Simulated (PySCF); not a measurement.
Run report: CH₇N₃OSi₂, spin–spin coupling calculation

The run: spin–spin coupling calculation of CH₇N₃OSi₂. Method and program: PBE0/IGLO-II indirect spin-spin coupling, non-relativistic, IEF-PCM chloroform (PySCF 2.14.0).

The geometry comes from this level: GFN2-xTB. It belongs to a series of runs on one base structure; here: solvent chloroform; PBE0/IGLO-II; damp 0.2. Figures and captions count atoms from 1; the log counts them from 0 in places.

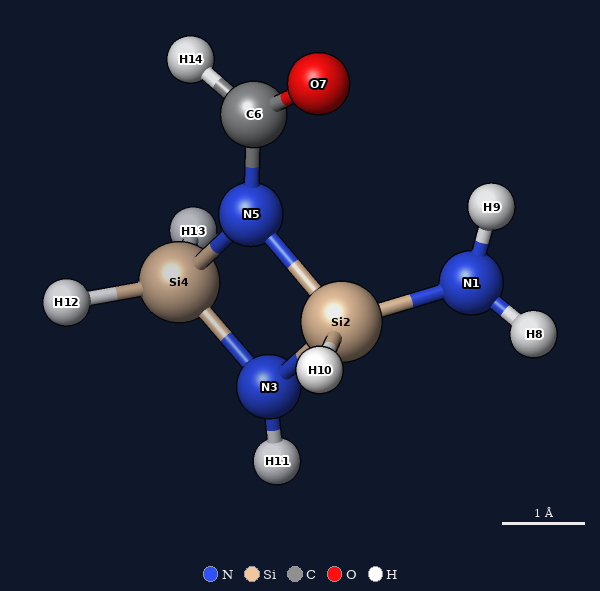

The input geometry (ball-and-stick view, seen at a tilt; atoms are numbered from 1 in the order of the input).

**Input**
```
{"job": {"kind": "j", "xc": "PBE0", "basis": "IGLO-II", "solvent": "chloroform", "scf": {"damp": 0.2}}, "charge": 0, "multiplicity": 1}
N      1.881898    -0.538916     0.981670
Si     0.768538    -0.674042    -0.313740
N      0.680501     0.718644    -1.370291
Si    -0.863346     1.319294    -0.866195
N     -0.806045    -0.064051     0.215529
C     -1.529406    -0.527253     1.224795
O     -1.218559    -1.475977     1.912211
H      2.826552    -0.864768     0.857536
H      1.526968    -0.837923     1.877996
H      0.656175    -1.925670    -1.050502
H      1.327705     1.067452    -2.052363
H     -1.928254     1.178237    -1.852690
H     -0.855458     2.586464    -0.145468
H     -2.467947     0.038037     1.399419
```

The first line tells a small driver script what to run in PySCF; the rest is the geometry in Å.

Command:
```bash
OMP_NUM_THREADS=1 python <driver script> task.json out
```

**The program's output**
```
damping 0.20 in the first 6 cycles
final grid: 116848 points
cycle   1  E = -860.2302592928  dE =  1.148e+00  |g| = 9.983e-01  |ddm| = 3.052e+00
cycle   2  E = -860.1630998714  dE =  6.716e-02  |g| = 1.169e+00  |ddm| = 1.303e+00
cycle   3  E = -860.0963031619  dE =  6.680e-02  |g| = 1.382e+00  |ddm| = 1.394e+00
cycle   4  E = -859.7693458971  dE =  3.270e-01  |g| = 1.819e+00  |ddm| = 1.870e+00
cycle   5  E = -859.5613023145  dE =  2.080e-01  |g| = 2.260e+00  |ddm| = 2.220e+00
cycle   6  E = -855.4098984542  dE =  4.151e+00  |g| = 3.963e+00  |ddm| = 5.318e+00
cycle   7  E = -844.2222475624  dE =  1.119e+01  |g| = 8.594e+00  |ddm| = 8.135e+00
cycle   8  E = -858.4777996476  dE = -1.426e+01  |g| = 3.386e+00  |ddm| = 6.560e+00
cycle   9  E = -859.3484365049  dE = -8.706e-01  |g| = 2.118e+00  |ddm| = 1.146e+00
cycle  10  E = -860.1473959243  dE = -7.990e-01  |g| = 1.187e+00  |ddm| = 1.278e+00
cycle  11  E = -860.4128327750  dE = -2.654e-01  |g| = 1.015e-01  |ddm| = 7.181e-01
cycle  12  E = -860.4141935185  dE = -1.361e-03  |g| = 7.501e-02  |ddm| = 1.431e-01
cycle  13  E = -860.4152103351  dE = -1.017e-03  |g| = 2.169e-02  |ddm| = 5.712e-02
cycle  14  E = -860.4152850518  dE = -7.472e-05  |g| = 9.737e-03  |ddm| = 1.563e-02
cycle  15  E = -860.4153035117  dE = -1.846e-05  |g| = 1.908e-03  |ddm| = 8.089e-03
cycle  16  E = -860.4153040687  dE = -5.570e-07  |g| = 8.776e-04  |ddm| = 1.675e-03
cycle  17  E = -860.4153042196  dE = -1.510e-07  |g| = 1.371e-04  |ddm| = 5.969e-04
cycle  18  E = -860.4153042233  dE = -3.691e-09  |g| = 4.326e-05  |ddm| = 1.343e-04
cycle  19  E = -860.4153042236  dE = -2.790e-10  |g| = 2.946e-05  |ddm| = 5.831e-05
converged SCF energy = -860.4153042236

Indirect spin-spin couplings (Hz)
  i      j    bonds     total        FC       PSO       DSO        SD
  0 N    1 Si   1     17.244    19.929    -2.942     0.049     0.207
  0 N    2 N    2      2.372     2.317     0.012    -0.004     0.047
  0 N    3 Si   3     -0.123    -0.107     0.008    -0.018    -0.007
  0 N    4 N    2      0.622     0.633    -0.029     0.003     0.015
  0 N    5 C    3      0.189     0.173     0.008     0.003     0.006
  0 N    7 H    1    -68.685   -65.236    -2.716    -0.331    -0.402
  0 N    8 H    1    -69.101   -65.763    -2.591    -0.361    -0.386
  0 N    9 H    2     -5.313    -5.478    -0.020     0.170     0.014
  0 N   10 H    3      0.715     0.708    -0.074     0.094    -0.013
  0 N   11 H    4     -1.375    -1.423    -0.115     0.161     0.002
  0 N   12 H    4      0.265     0.250    -0.021     0.037    -0.002
  0 N   13 H    4     -0.380    -0.401    -0.101     0.116     0.005
  1 Si   2 N    1     16.009    17.763    -2.006     0.063     0.188
  1 Si   3 Si   2     -2.078    -2.189    -0.147     0.003     0.255
  1 Si   4 N    1     10.763    11.412    -1.259     0.079     0.531
  1 Si   5 C    2      2.044     2.128    -0.045     0.002    -0.040
  1 Si   6 O    3      1.762     1.433     0.261     0.007     0.061
  1 Si   7 H    2     -2.127    -2.960     0.627     0.261    -0.056
  1 Si   8 H    2      0.300    -0.476     0.622     0.179    -0.024
  1 Si   9 H    1   -248.375  -248.898     1.387    -0.495    -0.369
  1 Si  10 H    2     -2.967    -3.244     0.156     0.328    -0.207
  1 Si  11 H    3     -3.079    -3.270    -0.091     0.236     0.046
  1 Si  12 H    3     -1.303    -1.526    -0.085     0.255     0.054
  1 Si  13 H    3     -9.727    -9.628    -0.345     0.311    -0.065
  2 N    3 Si   1     15.832    17.818    -2.216     0.055     0.176
  2 N    4 N    2      6.905     6.997    -0.099     0.017    -0.010
  2 N    5 C    3     -4.942    -4.750    -0.166     0.034    -0.061
  2 N    7 H    3      0.365     0.372    -0.080     0.093    -0.020
  2 N    8 H    3     -1.952    -1.997    -0.131     0.182    -0.007
  2 N    9 H    2     -7.021    -7.160     0.065     0.072     0.003
  2 N   10 H    1    -81.488   -78.254    -2.258    -0.459    -0.517
  2 N   11 H    2     -3.691    -3.757    -0.042     0.104     0.003
  2 N   12 H    2     -3.362    -3.422    -0.052     0.111     0.001
  3 Si   4 N    1     10.766    11.451    -1.180     0.071     0.424
  3 Si   5 C    2     -3.731    -3.660     0.002     0.016    -0.087
  3 Si   6 O    3      1.440     0.631     0.565    -0.038     0.282
  3 Si   7 H    4      0.222     0.141    -0.254     0.309     0.026
  3 Si   9 H    3     -2.020    -2.221    -0.098     0.252     0.048
  3 Si  10 H    2     -5.664    -5.955     0.169     0.389    -0.266
  3 Si  11 H    1   -217.547  -218.152     1.302    -0.364    -0.333
  3 Si  12 H    1   -217.945  -218.563     1.331    -0.365    -0.349
  3 Si  13 H    3     -1.874    -1.879     0.070    -0.042    -0.022
  4 N    5 C    1    -12.673   -16.176     3.671    -0.152    -0.016
  4 N    6 O    2     -0.684     1.318    -2.663    -0.009     0.670
  4 N    7 H    3     -1.665    -1.701    -0.143     0.192    -0.013
  4 N    8 H    3     -0.090    -0.121     0.086    -0.072     0.018
  4 N    9 H    2     -3.157    -3.202     0.017     0.028     0.000
  4 N   10 H    3     -9.287    -9.299    -0.229     0.239     0.001
  4 N   11 H    2     -3.022    -3.055     0.003     0.030    -0.001
  4 N   12 H    2     -2.539    -2.572    -0.008     0.038     0.003
  4 N   13 H    2    -14.619   -15.037     0.450     0.005    -0.037
  5 C    6 O    1     28.567    15.235    13.431    -0.099         -
  5 C    7 H    4     -0.293    -0.204     0.299    -0.388         -
  5 C    9 H    3     -0.405    -0.283     0.023    -0.146         -
  5 C   10 H    4      4.481     4.543     0.441    -0.504         -
  5 C   11 H    3     -0.418    -0.349     0.026    -0.095         -
  5 C   12 H    3     -0.259    -0.207    -0.010    -0.042         -
  5 C   13 H    1    166.980   166.584    -0.938     1.334         -
  6 O   10 H    5      0.170     0.088    -0.144     0.226         -
  6 O   11 H    4     -0.203    -0.274    -0.090     0.161         -
  6 O   13 H    2     -8.327   -10.049     1.377     0.345         -
  7 H    8 H    2    -10.837   -11.498     5.065    -4.404         -
  7 H    9 H    3     -1.543    -1.264     0.605    -0.883         -
  7 H   10 H    4     -0.163    -0.022     0.482    -0.623         -
  7 H   11 H    5     -0.170     0.119     1.247    -1.536         -
  7 H   12 H    5     -0.181    -0.012     0.903    -1.071         -
  7 H   13 H    5      0.428     0.611     1.465    -1.648         -
  8 H    9 H    3     -1.273    -0.879     1.208    -1.603         -
  8 H   10 H    4     -0.574    -0.292     1.752    -2.034         -
  8 H   11 H    5     -0.247     0.048     1.150    -1.445         -
  8 H   12 H    5     -0.166    -0.050     0.398    -0.514         -
  9 H   10 H    3     -1.241    -0.963     0.979    -1.257         -
  9 H   11 H    4     -0.338    -0.186     0.379    -0.530         -
  9 H   12 H    4      2.103     2.564     1.509    -1.970         -
  9 H   13 H    4      0.226     0.416     1.219    -1.409         -
 10 H   11 H    3     -1.205    -0.919     1.135    -1.421         -
 10 H   12 H    3     -1.231    -0.945     1.112    -1.397         -
 10 H   13 H    5      0.365     0.581     1.534    -1.750         -
 11 H   12 H    2     32.951    33.616     1.662    -2.328         -
```

**Summary**

- outcome: converged
- total energy: −860.415304 hartree
- HOMO: −7.33 eV
- LUMO: −0.13 eV
- dipole moment: 4.38 D
- hardware: 1 CPU thread, shared host
- wall time: 74 s
- peak memory: 1 GiB

Settings chosen away from the usual ones: solvent chloroform; PBE0/IGLO-II; damp 0.2.

Hardware: one thread of Arm Neoverse V2. The machine was shared with other jobs.
